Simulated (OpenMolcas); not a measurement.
# One shape, several levels: doublet [NH3]+

Wanted: a comparison of 3 runs (UM06-2X/STO-3G, ROMP2/STO-3G, ROCCSD(T)/STO-3G) of doublet [NH3]+. 

The results are computed with OpenMolcas 26.06.

## (1) The molecule

[NH3]+ has 4 atoms, charge +1, and is taken as a doublet. As SMILES of the parent species, `N`. Geometry: relaxed at GFN2-xTB. That shape belongs to the parent species and isn't relaxed for this state.

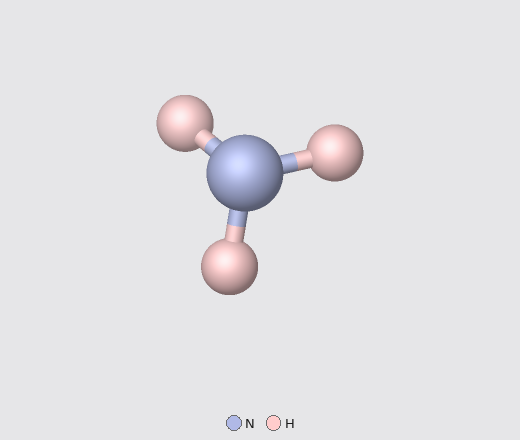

The structure, seen from a chosen angle (nitrogen light blue, hydrogen pink).

## (2) A single-point energy at UM06-2X/STO-3G (run 1)

run.input reads:

```
>>> EXPORT MOLCAS_PRINT=2
&gateway
baslib = $CurrDir
basisset
N.STO-3G....
N1 -0.068160 0.242830 0.108060 angstrom
End of Basis
basisset
H.STO-3G....
H2 0.491930 -0.300470 0.753380 angstrom
H3 -0.891960 -0.300620 -0.118350 angstrom
H4 0.468190 0.358250 -0.743090 angstrom
End of Basis
&seward
gridinput
Grid=UltraFine
End of Grid
&scf
uhf
charge = 1
spin = 2
ksdft = M062X
thresholds = 1e-10 1e-07 1e-07 1e-05
prorbitals = 1 1
```

The basis set STO-3G is read from a file made from the Basis Set Exchange's data (not shown).

Started as:

```bash
$ export MOLCAS_MEM=1860
$ pymolcas run.input > run.log
```

Output:

```text
--- Start Module: gateway ---
[...]
--- Stop Module: gateway /rc=_RC_ALL_IS_WELL_ ---
--- Start Module: seward ---
[...]
      Basis functions            8
--- Stop Module: seward /rc=_RC_ALL_IS_WELL_ ---
--- Start Module: scf ---
[...]
       Convergence after  13 Iterations
[...]
::    Total KS-DFT energy                             -55.4488673087
[...]
      Total spin, S                                     0.5014417124
[...]
      Total electronic charge=    9.000000
      Total            charge=    1.000000
[...]
      Dipole Moment (debye):
      Origin of the operator (angstrom)=   -0.0520    0.1853    0.0825
                   X=  3.5117E-01               Y= -1.2510E+00               Z= -5.5671E-01           Total=  1.4136E+00
      Center of Charge (angstrom)
[...]
--- Stop Module: scf /rc=_RC_ALL_IS_WELL_ ---
[...]
```

It took 5.7 s on 1 thread of Arm Neoverse V1, shared host; peak memory 0.37 GiB.

## (3) The energy at ROMP2/STO-3G (run 2)

run.inp reads:

```
* H3N ROMP2

&gateway
 baslib=$CurrDir
 basisset
 N.STO-3G....
 N1 -0.068160 0.242830 0.108060 angstrom
 End of Basis
 basisset
 H.STO-3G....
 H2 0.491930 -0.300470 0.753380 angstrom
 H3 -0.891960 -0.300620 -0.118350 angstrom
 H4 0.468190 0.358250 -0.743090 angstrom
 End of Basis

&seward

&scf
 uhf
 charge=1
 spin=2
 thresholds=1e-10 1e-07 1e-07 1e-05
 prorbitals=1 1

&rasscf
 fileorb=$Project.UnaOrb
 spin=2
 nactel=1 0 0
 inactive=4
 ras2=1
 outorbitals=Canonical
 orblisting=Nothing

&caspt2
 ipea=0.0
 frozen=1
```

The basis set STO-3G is read from a file made from the Basis Set Exchange's data (not shown).

Started as:

```bash
$ export MOLCAS_MEM=1860
$ pymolcas run.inp > run.log
```

Output:

```text
--- Start Module: gateway ---
[...]
--- Stop Module: gateway /rc=_RC_ALL_IS_WELL_ ---
[...]
      Basis functions            8
[...]
       Convergence after  15 Iterations
[...]
::    Total SCF energy                                -55.1757659853
[...]
      Total spin, S                                     0.5037295285
[...]
--- Start Module: rasscf ---
[...]
      Number of active orbitals                  1
[...]
      Spin quantum number                      0.5
[...]
      Active orbitals                            1
[...]
      Number of CSFs                             1
[...]
      Number of root(s) required                 1
[...]
      Convergence after  4 iterations
[...]
      printout of CI-coefficients larger than  0.05 for root  1
      energy=     -55.173797
      conf/sym  1     Coeff  Weight
             1  u   1.00000 1.00000
      Natural orbitals and occupation numbers for root  1
      sym 1:   1.000000
      ************************************************************************************************************************
      *                                                    Final results                                                     *
[...]
::    RASSCF root number  1 Total energy:    -55.17379676
[...]
      Total electronic charge=    9.000000
      Total            charge=    1.000000
[...]
      Dipole Moment (debye):
      Origin of the operator (angstrom)=   -0.0520    0.1853    0.0825
                   X=  3.5229E-01               Y= -1.2550E+00               Z= -5.5849E-01           Total=  1.4181E+00
      Center of Charge (angstrom)
[...]
--- Stop Module: rasscf /rc=_RC_ALL_IS_WELL_ ---
--- Start Module: caspt2 ---
[...]
 ###    WARNING: User changed nr of frozen orbitals.                         ###
 ###############################################################################
[...]
      E2 (Variational):          -0.0424826179
      Total energy:             -55.2162793770
[...]
      Reference weight:           0.98417
[...]
::    CASPT2 Root  1     Total energy:    -55.21627938
[...]
--- Stop Module: caspt2 /rc=_RC_ALL_IS_WELL_ ---
[...]
```

Wall time 2.2 s (1 thread of Arm Neoverse V1, shared host); peak memory 0.37 GiB.

## (4) A single-point energy at ROCCSD(T)/STO-3G (run 3)

run.input reads:

```
* H3N CCSD(T)
>>> EXPORT MOLCAS_PRINT=2

&GATEWAY
  BASLIB=$CurrDir
  BASISSET
  N.STO-3G....
  N1 -0.068160 0.242830 0.108060 angstrom
  End of Basis
  BASISSET
  H.STO-3G....
  H2 0.491930 -0.300470 0.753380 angstrom
  H3 -0.891960 -0.300620 -0.118350 angstrom
  H4 0.468190 0.358250 -0.743090 angstrom
  End of Basis

&SEWARD

&SCF
  UHF
  CHARGE=1
  SPIN=2
  THRESHOLDS=1e-10 1e-07 1e-07 1e-05
  PRORBITALS=1 1

&RASSCF
  FILEORB=$Project.UnaOrb
  SPIN=2
  NACTEL=1 0 0
  INACTIVE=4
  RAS2=1
  OUTORBITALS=Canonical
  ORBLISTING=Nothing

&MOTRA
  JOBIPH
  FROZEN=1

&CCSDT
  CCT
  TRIPLES=3
  ITERATIONS=80
  ACCURACY=1e-08
  EXTRAPOLATION=5 4
```

The basis set STO-3G is read from a file made from the Basis Set Exchange's data (not shown).

Started as:

```bash
$ export MOLCAS_MEM=1860
$ pymolcas run.input > run.log
```

Output:

```text
--- Start Module: gateway ---
[...]
--- Stop Module: gateway /rc=_RC_ALL_IS_WELL_ ---
[...]
      Basis functions            8
[...]
       Convergence after  15 Iterations
[...]
::    Total SCF energy                                -55.1757659853
[...]
      Total spin, S                                     0.5037295285
[...]
      Number of active orbitals                  1
[...]
      Spin quantum number                      0.5
[...]
      Active orbitals                            1
[...]
      Number of CSFs                             1
[...]
      Number of root(s) required                 1
[...]
      Convergence after  4 iterations
[...]
      printout of CI-coefficients larger than  0.05 for root  1
      energy=     -55.173797
      conf/sym  1     Coeff  Weight
             1  u   1.00000 1.00000
      Natural orbitals and occupation numbers for root  1
      sym 1:   1.000000
      ************************************************************************************************************************
      *                                                    Final results                                                     *
[...]
::    RASSCF root number  1 Total energy:    -55.17379676
[...]
      Total electronic charge=    9.000000
      Total            charge=    1.000000
[...]
      Dipole Moment (debye):
      Origin of the operator (angstrom)=   -0.0520    0.1853    0.0825
                   X=  3.5229E-01               Y= -1.2550E+00               Z= -5.5849E-01           Total=  1.4181E+00
      Center of Charge (angstrom)
[...]
--- Start Module: motra ---
[...]
      *** WARNING: Default frozen orbitals is overwritten by user input.
      *** Default values:   1
[...]
--- Stop Module: motra /rc=_RC_ALL_IS_WELL_ ---
--- Start Module: ccsdt ---
[...]
      Convergence after                    13  Iterations
      Total energy (diff) :     -55.23292466       0.00000001
[...]
 METHOD                       : CCSD+T(CCSD)+<T3(1)WT1>+<T3(1)UT2> = CCSD(T)
[...]
       CCSD     =       -55.2329246629240
[...]
--- Stop Module: ccsdt /rc=_RC_ALL_IS_WELL_ ---
[...]
```

Wall time 2.4 s (1 thread of Arm Neoverse V1, shared host); peak memory 0.37 GiB.

## (5) Overview of the runs

```
run             level  integration grid  frozen core orbitals  energy (Eh)  wall time
  1    UM06-2X/STO-3G         UltraFine                     –   -55.448867      5.7 s
  2      ROMP2/STO-3G                 –                     1   -55.216279      2.2 s
  3  ROCCSD(T)/STO-3G                 –                     1   -55.233078      2.4 s
```

## (6) Summary of results

```
             quantity         value
  run 3: total energy  -55.23308 Eh
run 3: (T) correction     -0.15 mEh
```

**Reading.** In runs 1, 2, 3 the basis is minimal, so the values are rough. All runs together took 10 s, the longest 5.7 s.
